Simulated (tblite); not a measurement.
Run report: C$_{3}$H$_{12}$O$_{2}$Si$_{2}$, geometry relaxation (part 1 of 3)

- system: C$_{3}$H$_{12}$O$_{2}$Si$_{2}$, SMILES CO[SiH2]OCC[SiH3]
- method: GFN2-xTB geometry optimisation, gas phase (tblite 0.8.0)

It belongs to a series of runs on one base structure; here: H on C replaced by CH2SiH3.

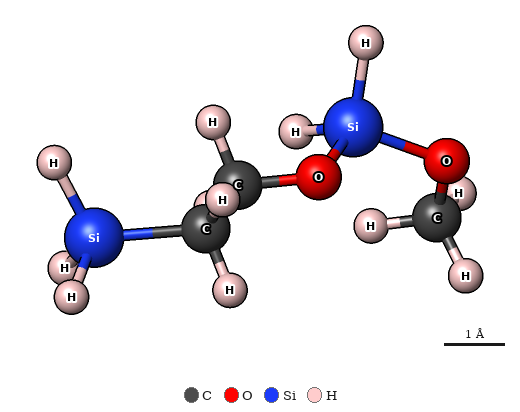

Fig. 1: The input geometry (ball-and-stick view, seen at a tilt).

**Input**
```
{"job": {"kind": "relax", "xc": "GFN2-xTB", "basis": "xTB"}, "charge": 0, "multiplicity": 1}
C     -3.578600     0.534800    -0.297700
O     -3.257200    -0.463400     0.580100
Si    -1.688500    -1.096500     0.156000
O     -0.447800    -0.350200     1.021100
C      0.742000    -0.250500     0.356600
C      1.857700     0.398000     1.104400
Si     3.441600     0.506400     0.098700
H     -2.703200     0.653800    -0.980700
H     -4.427400     0.193100    -0.942300
H     -3.828200     1.507600     0.174700
H     -1.472700    -0.982300    -1.311600
H     -1.752600    -2.526600     0.522800
H      0.642700     0.167000    -0.664900
H      1.083300    -1.315400     0.176800
H      2.099900    -0.133800     2.055500
H      1.596700     1.438300     1.408300
H      3.200700     1.079900    -1.232300
H      4.354800     1.434800     0.804700
H      4.127100    -0.785800    -0.007200
```

The first line tells a small driver script what to run in tblite; the rest is the geometry in Å.

Machine: 1 CPU thread, shared host.

Command:
```bash
OMP_NUM_THREADS=1 python <driver script> task.json out
```

**Log**
```
step      E/eV     max force
  0    -658.16462    3.125
  1    -658.53765    1.650
  2    -658.66291    0.919
  3    -658.72257    0.843
  4    -658.80846    0.647
  5    -658.83897    0.473
  6    -658.87586    0.595
  7    -658.89967    0.460
  8    -658.91752    0.383
  9    -658.93319    0.390
 10    -658.95063    0.414
 11    -658.96808    0.473
 12    -658.98805    0.350
 13    -659.00812    0.320
 14    -659.02553    0.381
 15    -659.04051    0.331
 16    -659.04915    0.201
 17    -659.05429    0.165
 18    -659.05868    0.222
 19    -659.06358    0.261
 20    -659.07005    0.236
 21    -659.07702    0.183
 22    -659.08326    0.209
 23    -659.08872    0.222
 24    -659.09431    0.205
 25    -659.09967    0.149
 26    -659.10409    0.137
 27    -659.10773    0.147
 28    -659.11111    0.168
 29    -659.11531    0.165
 30    -659.12146    0.172
 31    -659.12886    0.218
 32    -659.13541    0.209
 33    -659.13974    0.143
 34    -659.14280    0.143
 35    -659.14619    0.166
 36    -659.15037    0.168
 37    -659.15494    0.180
 38    -659.15941    0.202
 39    -659.16410    0.157
 40    -659.16911    0.123
 41    -659.17265    0.128
 42    -659.17616    0.128
 43    -659.17919    0.141
 44    -659.18183    0.130
 45    -659.18418    0.113
 46    -659.18593    0.093
 47    -659.18779    0.106
 48    -659.18928    0.092
 49    -659.19102    0.092
 50    -659.19238    0.084
 51    -659.19345    0.069
 52    -659.19442    0.067
 53    -659.19549    0.084
 54    -659.19665    0.087
 55    -659.19791    0.088
 56    -659.19930    0.081
 57    -659.20082    0.082
 58    -659.20233    0.097
 59    -659.20372    0.105
 60    -659.20492    0.096
 61    -659.20614    0.073
 62    -659.20744    0.070
 63    -659.20859    0.061
 64    -659.20929    0.060
 65    -659.20994    0.062
 66    -659.21068    0.071
 67    -659.21173    0.106
 68    -659.21275    0.086
 69    -659.21343    0.049
 70    -659.21381    0.045
 71    -659.21414    0.053
 72    -659.21465    0.071
 73    -659.21533    0.068
 74    -659.21622    0.074
 75    -659.21721    0.087
 76    -659.21829    0.085
 77    -659.21937    0.086
 78    -659.22041    0.103
 79    -659.22142    0.097
 80    -659.22260    0.097
 81    -659.22410    0.109
 82    -659.22636    0.130
 83    -659.22840    0.149
 84    -659.23080    0.185
 85    -659.23322    0.132
 86    -659.23500    0.111
 87    -659.23562    0.115
 88    -659.23711    0.070
 89    -659.23786    0.065
 90    -659.23863    0.050
 91    -659.23930    0.051
 92    -659.23988    0.044
 93    -659.24034    0.041
 94    -659.24073    0.045
 95    -659.24117    0.046
 96    -659.24171    0.055
 97    -659.24235    0.062
 98    -659.24307    0.068
 99    -659.24394    0.067
100    -659.24497    0.084
101    -659.24610    0.084
102    -659.24713    0.076
103    -659.24785    0.046
104    -659.24827    0.044
105    -659.24877    0.041
106    -659.24913    0.036
107    -659.24940    0.037
108    -659.24961    0.040
109    -659.24986    0.036
110    -659.25021    0.041
111    -659.25063    0.049
112    -659.25097    0.052
113    -659.25120    0.040
114    -659.25142    0.037
115    -659.25176    0.045
116    -659.25212    0.045
117    -659.25247    0.030
118    -659.25268    0.032
119    -659.25283    0.027
120    -659.25302    0.035
121    -659.25330    0.039
122    -659.25368    0.036
123    -659.25407    0.038
124    -659.25440    0.042
125    -659.25466    0.029
126    -659.25492    0.039
127    -659.25520    0.044
128    -659.25579    0.052
129    -659.25624    0.053
130    -659.25703    0.056
131    -659.25791    0.063
132    -659.25887    0.098
133    -659.25910    0.100
134    -659.25989    0.048
135    -659.26024    0.047
136    -659.26071    0.041
137    -659.26101    0.041
138    -659.26134    0.034
139    -659.26162    0.031
140    -659.26184    0.028
141    -659.26206    0.031
142    -659.26230    0.032
143    -659.26251    0.035
144    -659.26267    0.030
145    -659.26280    0.023
146    -659.26290    0.018
147    -659.26298    0.016
148    -659.26307    0.019
149    -659.26315    0.018
150    -659.26322    0.016
151    -659.26330    0.021
152    -659.26339    0.021
153    -659.26351    0.020
154    -659.26365    0.025
155    -659.26380    0.022
156    -659.26395    0.026
157    -659.26410    0.027
158    -659.26431    0.032
159    -659.26453    0.039
160    -659.26482    0.034
161    -659.26515    0.034
162    -659.26553    0.045
163    -659.26595    0.048
164    -659.26645    0.068
165    -659.26705    0.068
166    -659.26793    0.095
167    -659.26920    0.092
168    -659.27108    0.119
169    -659.27322    0.120
170    -659.27510    0.126
171    -659.27562    0.159
172    -659.27766    0.085
173    -659.27880    0.077
174    -659.28157    0.102
175    -659.28292    0.127
176    -659.28396    0.177
177    -659.28564    0.090
178    -659.28702    0.118
179    -659.28822    0.129
180    -659.28787    0.121
181    -659.29015    0.081
182    -659.29084    0.070
183    -659.29245    0.056
184    -659.29313    0.054
185    -659.29312    0.094
186    -659.29386    0.104
187    -659.29444    0.063
188    -659.29517    0.053
189    -659.29579    0.052
190    -659.29653    0.042
191    -659.29718    0.042
192    -659.29751    0.052
193    -659.29801    0.054
194    -659.29866    0.048
195    -659.29903    0.082
196    -659.29951    0.056
197    -659.30009    0.053
198    -659.30082    0.054
199    -659.30137    0.052
200    -659.30214    0.061
201    -659.30256    0.040
202    -659.30263    0.073
203    -659.30300    0.026
204    -659.30313    0.027
205    -659.30347    0.037
206    -659.30363    0.032
207    -659.30386    0.026
208    -659.30398    0.029
209    -659.30411    0.027
210    -659.30428    0.028
211    -659.30436    0.040
212    -659.30451    0.030
213    -659.30458    0.012
214    -659.30464    0.012
215    -659.30466    0.010
```

**Trajectory as extended XYZ (Å, eV, eV/Å), 25 of the 216 frames kept, from step=0 to step=215**
```
19
Properties=species:S:1:pos:R:3:forces:R:3 step=0 energy=-658.16462
C    -3.5786    0.5348   -0.2977   -0.3420   0.9090  -1.6930
O    -3.2572   -0.4634    0.5801    2.7620  -1.4620   0.0130
Si   -1.6885   -1.0965    0.1560   -0.8920  -0.0570   1.8580
O    -0.4478   -0.3502    1.0211   -2.4500  -0.1470  -0.7930
C     0.7420   -0.2505    0.3566    1.5180  -1.8150  -0.9670
C     1.8577    0.3980    1.1044    0.3180   1.0100   1.2660
Si    3.4416    0.5064    0.0987    0.7660   0.3110  -0.1690
H    -2.7032    0.6538   -0.9807   -0.9950   0.8870   0.1060
H    -4.4274    0.1931   -0.9423    0.3000   0.3650   0.4820
H    -3.8282    1.5076    0.1747    0.1150  -0.6320  -0.0490
H    -1.4727   -0.9823   -1.3116   -0.0180   0.0310   0.4570
H    -1.7526   -2.5266    0.5228   -0.0200   0.4960   0.0010
H     0.6427    0.1670   -0.6649   -0.0980   0.2190   0.4190
H     1.0833   -1.3154    0.1768   -0.0540   0.5350  -0.1120
H     2.0999   -0.1338    2.0555   -0.4640   0.2350  -0.5960
H     1.5967    1.4383    1.4083   -0.1040  -0.6060  -0.1400
H     3.2007    1.0799   -1.2323   -0.0480  -0.1100   0.0540
H     4.3548    1.4348    0.8047   -0.1660  -0.1750  -0.0890
H     4.1271   -0.7858   -0.0072   -0.1270   0.0070  -0.0480
19
Properties=species:S:1:pos:R:3:forces:R:3 step=9 energy=-658.93319
C    -3.5723    0.5713   -0.3587   -0.0650  -0.0660   0.1830
O    -3.0966   -0.4513    0.4900    0.0990   0.0950  -0.1870
Si   -1.6665   -1.1623    0.2180   -0.0240  -0.0030  -0.2310
O    -0.4691   -0.3140    0.9298    0.0340  -0.2150  -0.2020
C     0.8071   -0.3104    0.3188   -0.0340   0.0340   0.0580
C     1.8643    0.4066    1.1302    0.0330   0.0060  -0.0460
Si    3.4736    0.5367    0.1191    0.0720   0.0190   0.0080
H    -2.8323    0.8862   -1.1065   -0.1650  -0.0750   0.2010
H    -4.4551    0.1891   -0.8771   -0.0130   0.0850   0.0220
H    -3.8425    1.4266    0.2605   -0.0590   0.0400  -0.0400
H    -1.4633   -1.0324   -1.2429    0.1020  -0.2180   0.0730
H    -1.7816   -2.5687    0.6212    0.0290   0.3800   0.0850
H     0.7009    0.1853   -0.6555    0.0840  -0.1140   0.0020
H     1.1116   -1.3472    0.1469    0.0590  -0.0120  -0.0790
H     2.0375   -0.1227    2.0666   -0.0370  -0.0180   0.0240
H     1.5019    1.3990    1.3928   -0.0540   0.0530   0.0080
H     3.1907    1.0567   -1.2269    0.0040  -0.0060   0.1120
H     4.3862    1.4466    0.8179   -0.0230  -0.0390  -0.0200
H     4.0957   -0.7857   -0.0215   -0.0410   0.0530   0.0300
19
Properties=species:S:1:pos:R:3:forces:R:3 step=18 energy=-659.05868
C    -3.6438    0.6175   -0.3286    0.0020   0.0040   0.0410
O    -3.0349   -0.4088    0.4038   -0.0100  -0.0280  -0.0700
Si   -1.6408   -1.1698    0.1197    0.0010  -0.0140  -0.0870
O    -0.4113   -0.3670    0.8098   -0.0020  -0.0130  -0.0880
C     0.8810   -0.3559    0.2636   -0.0300   0.0880  -0.0100
C     1.8554    0.4071    1.1370    0.0450  -0.0150  -0.0360
Si    3.4862    0.5575    0.1726    0.0500  -0.0100  -0.0380
H    -2.9853    1.0238   -1.1001   -0.0470  -0.0310   0.0290
H    -4.5458    0.2192   -0.8018    0.0210   0.0260  -0.0020
H    -3.9238    1.4220    0.3531   -0.0140   0.0090   0.0330
H    -1.3551   -1.2664   -1.3299   -0.1250  -0.0480   0.1770
H    -1.8168   -2.4374    0.8015   -0.0790  -0.0450  -0.0250
H     0.8167    0.1363   -0.7141    0.0940  -0.0710  -0.0910
H     1.2281   -1.3864    0.0962   -0.0390   0.1150   0.0820
H     1.9803   -0.1121    2.0869    0.0240  -0.0190  -0.0060
H     1.4248    1.3826    1.3726    0.0460  -0.0280  -0.0620
H     3.1848    1.0711   -1.1694    0.0420   0.0560   0.0460
H     4.4235    1.4546    0.8447   -0.0130  -0.0110   0.0480
H     4.0668   -0.7787    0.0054    0.0330   0.0350   0.0590
19
Properties=species:S:1:pos:R:3:forces:R:3 step=27 energy=-659.10773
C    -3.6931    0.6367   -0.2950    0.0120   0.0180  -0.0110
O    -3.0487   -0.4211    0.3502   -0.0130   0.0110   0.0140
Si   -1.6582   -1.1951    0.0941   -0.0340   0.0350  -0.1340
O    -0.4042   -0.3297    0.6559   -0.0440   0.0200  -0.0370
C     0.9227   -0.3630    0.2005   -0.0320  -0.0020  -0.0050
C     1.8648    0.4180    1.1000    0.0480  -0.0550  -0.0280
Si    3.5320    0.5759    0.2046    0.0570   0.0180  -0.0200
H    -3.0799    1.0962   -1.0711    0.0840  -0.0180   0.0070
H    -4.6086    0.2615   -0.7623    0.0020  -0.0160   0.0550
H    -3.9543    1.4006    0.4409   -0.0080  -0.0240   0.0200
H    -1.4252   -1.4682   -1.3330   -0.0380   0.0140   0.0150
H    -1.9155   -2.4009    0.8619    0.0870   0.0090   0.0710
H     0.9551    0.0605   -0.8117   -0.0720  -0.0300  -0.0180
H     1.2667   -1.4034    0.1291   -0.0550   0.0230   0.0160
H     1.9716   -0.1113    2.0461   -0.0420   0.0730   0.0630
H     1.4500    1.4039    1.3218   -0.0610  -0.1240  -0.0510
H     3.2519    1.1540   -1.1161    0.1080  -0.0320   0.0230
H     4.4415    1.4565    0.9345   -0.0050  -0.0050   0.0490
H     4.1217   -0.7620    0.0725    0.0070   0.0850  -0.0310
19
Properties=species:S:1:pos:R:3:forces:R:3 step=36 energy=-659.15037
C    -3.7095    0.6466   -0.2523   -0.0180   0.0140  -0.0210
O    -3.0638   -0.4396    0.3380   -0.0420   0.0350   0.0780
Si   -1.6786   -1.2086    0.0549   -0.0470   0.0770  -0.1070
O    -0.4324   -0.2631    0.4891    0.0160   0.0070   0.0400
C     0.9198   -0.3968    0.1354    0.0550   0.0000  -0.0150
C     1.8467    0.4030    1.0445    0.0700   0.0400  -0.0770
Si    3.5758    0.6075    0.2556    0.0230  -0.0410  -0.0480
H    -3.1024    1.1289   -1.0186    0.0560   0.0150   0.0080
H    -4.6374    0.2979   -0.7133   -0.0140  -0.0400  -0.0110
H    -3.9610    1.3803    0.5174    0.0510  -0.0130   0.0210
H    -1.5453   -1.5979   -1.3611    0.0290   0.0380   0.0920
H    -1.8735   -2.3325    0.9512    0.0820  -0.0690   0.0430
H     1.0211   -0.0382   -0.8965    0.0660  -0.0400  -0.0320
H     1.2031   -1.4558    0.1532    0.0090   0.0100  -0.0160
H     1.9271   -0.0769    2.0237   -0.0990   0.0270  -0.1020
H     1.4012    1.3862    1.2105   -0.0060  -0.0380  -0.0030
H     3.4407    1.2132   -1.0785   -0.0180  -0.0080   0.1160
H     4.4416    1.4594    1.0839   -0.1490  -0.0750  -0.0170
H     4.2171   -0.7044    0.0854   -0.0650   0.0610   0.0530
19
Properties=species:S:1:pos:R:3:forces:R:3 step=45 energy=-659.18418
C    -3.7139    0.6606   -0.1956    0.0140   0.0130   0.0110
O    -3.0610   -0.4335    0.3767    0.0160   0.0080   0.0190
Si   -1.6822   -1.2002    0.0505   -0.0370   0.0300  -0.1030
O    -0.4239   -0.2100    0.2959    0.0110   0.0830   0.0040
C     0.9320   -0.4384    0.0252    0.0670   0.0060   0.0230
C     1.8090    0.4019    0.9412    0.0280   0.0050   0.0280
Si    3.5917    0.6121    0.2998   -0.0390  -0.0210   0.0450
H    -3.1060    1.1618   -0.9494    0.0420  -0.0010   0.0150
H    -4.6465    0.3299   -0.6634    0.0510  -0.0830   0.0170
H    -3.9594    1.3732    0.5947    0.0230   0.0220   0.0140
H    -1.6235   -1.6782   -1.3371   -0.0370  -0.0360  -0.0070
H    -1.7346   -2.2594    1.0420   -0.0330  -0.0520   0.0270
H     1.1250   -0.1885   -1.0241   -0.0390   0.0580  -0.0660
H     1.1679   -1.5000    0.1530   -0.0040  -0.0490   0.0030
H     1.8035   -0.0464    1.9360    0.0260   0.0010   0.0070
H     1.3387    1.3808    1.0570    0.0270   0.0100  -0.0880
H     3.5849    1.2976   -0.9968   -0.0320  -0.0290   0.0270
H     4.3227    1.4299    1.2702    0.0010  -0.0130   0.0030
H     4.2659   -0.6838    0.1471   -0.0850   0.0490   0.0220
```

Timing: the GFN2-xTB geometry optimisation behind this (19 atoms in its input) took 1.6 s (wall time) on one thread of Arm Neoverse V1, with a peak memory of 0.18 GiB. The machine was shared with other jobs, which can slow a run.
